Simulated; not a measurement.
# C: what the fields show

The calculation's input:

```
crystal:
  lattice:
    - [3.568, 0.0, 0.0]
    - [0.0, 3.568, 0.0]
    - [0.0, 0.0, 3.568]
  atoms:
    - { symbol: C, position: [0.0, 0.0, 0.0] }
    - { symbol: C, position: [0.0, 0.5, 0.5] }
    - { symbol: C, position: [0.5, 0.0, 0.5] }
    - { symbol: C, position: [0.5, 0.5, 0.0] }
    - { symbol: C, position: [0.25, 0.25, 0.25] }
    - { symbol: C, position: [0.25, 0.75, 0.75] }
    - { symbol: C, position: [0.75, 0.25, 0.75] }
    - { symbol: C, position: [0.75, 0.75, 0.25] }
scf:
  occupations: { method: fixed }
output:
  forces: true
  stress: true
  eigenvalues: true
  write_density: true
  write_potential: true
  elf: true
  volumetric_format: npy
hamiltonian:
  xc: lda
kpoints:
  mp_grid: { grid: [6, 6, 6] }
basis:
  ecutwfc: 480
relax:
  f_tol: 0.002
  max_steps: 60
  cell: { stress_tol: 0.05 }
```

Launched as:

```sh
dft run input.yaml --threads 8 --pin off --max-ram 20480MiB --backend cpu --events-out ev --progress --plain --runs-dir out
```

Below, planes, directions and counts refer to the conventional cell (a = 3.53 Å, b = 3.53 Å, c = 3.53 Å, α = 90.00°, β = 90.00°, γ = 90.00°).

The fields are those of the relaxed geometry.

Space group Fd-3m; a generated structure, not necessarily the stable one.

Theory: DFT LDA, scalar-relativistic, plane waves, PAW.

The density is the valence pseudo-density of a PAW calculation; it isn't the true density close to the nuclei.

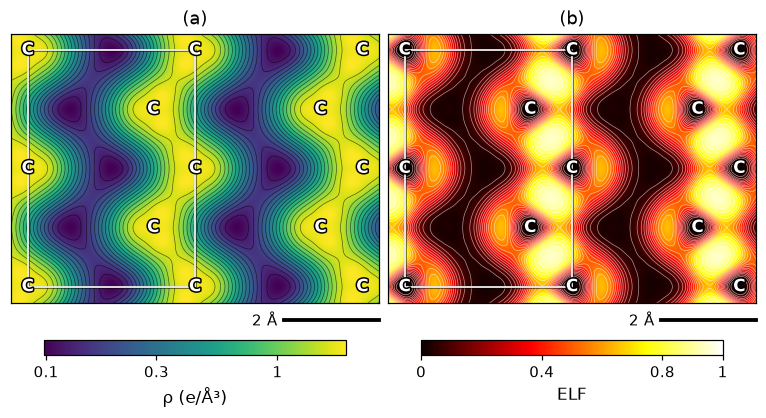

Figure 1. (a) valence charge density (pseudo); (b) electron localisation function on the (110) plane of the conventional cell.

**Interpret the plot.**

The plane passes through C nuclei. C–C (1.53 Å): ρ is about 1.7 e/Å³ halfway; the ELF peaks at about 0.95 between the atoms: a shared electron pair. Between the atoms the lowest density in this plane is 0.1 e/Å³.

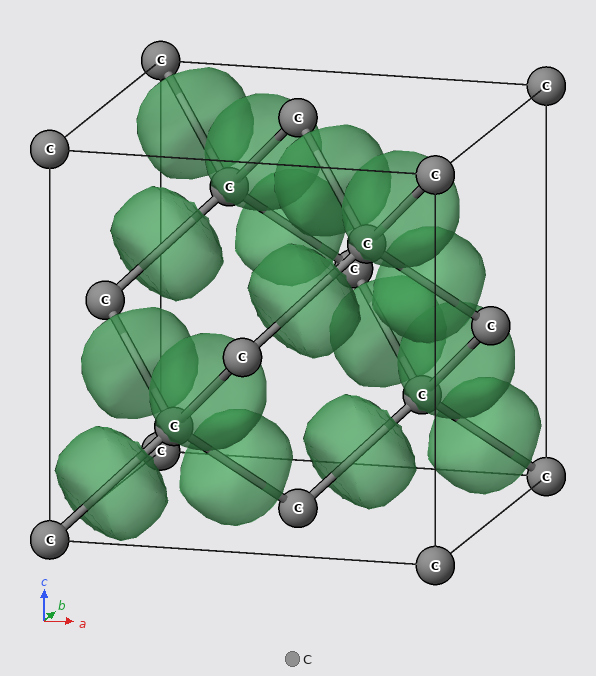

Figure 2. Isosurface of the ELF at 0.7 (green), seen slightly off an axis. Only the valence region is drawn (cores and ρ < 0.01 e/Å³ removed). Sticks mark near contacts.

**What do the ELF domains correspond to?**

At this value the surface marks out 16 regions between bonded C–C atoms (shared pairs), counted in one cell of 8 atoms. Regions shared between cells count once.

**Does the calculation make it a metal, or give it a gap?**

It is gapped, with a Kohn–Sham gap of 4.2 eV on the k-point mesh, an upper bound to the gap of this method.

Cost: the LDA cell relaxation behind this (8 atoms in its input) took 2.1 s on 8 threads of Intel Xeon 6975P-C (Granite Rapids), with a peak memory of 0.43 GiB. The host was shared, so the time is rough. The program was a development build.
